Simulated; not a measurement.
# Complex band structure of Zn₃CdTe₄

Zn₃CdTe₄, cubic, space group P4̄3m (No. 215), a = 6.226 Å. The states were computed for this cell by r²SCAN. Shown are waves along the normal of the (001) plane, without any component across it: on the right those that travel, on the left how fast the others decay. Energies count from the highest filled level.

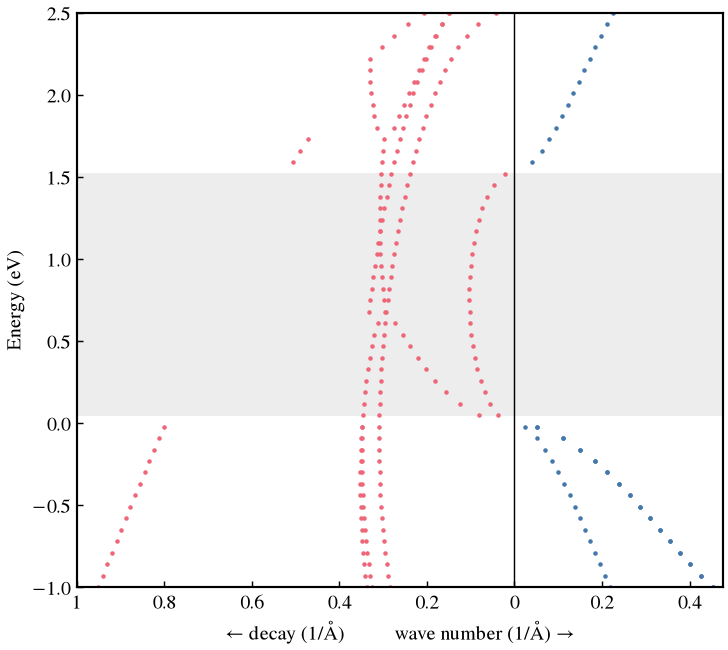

In the shaded range no wave travels along this direction; there every state dies off. The slowest one falls off by a factor e over 9.7 Å where it decays the fastest, 0.7 eV above the lower edge of that range. The chance to tunnel goes with the square of the amplitude: a layer 2.0 nm thick passes of the order of exp(−2 × 0.10 × 20) = 0.02 of the waves at that energy. Whether Zn₃CdTe₄ takes this structure at room conditions isn't tested here.

Cost of the run (SCF and transmission, r2SCAN, Zn3CdTe4, 8 atoms, k-mesh 4×4×4, cutoff 500 eV): 1.8 min of wall time on 2 threads of Intel Xeon Platinum 8488C (Sapphire Rapids), shared host.
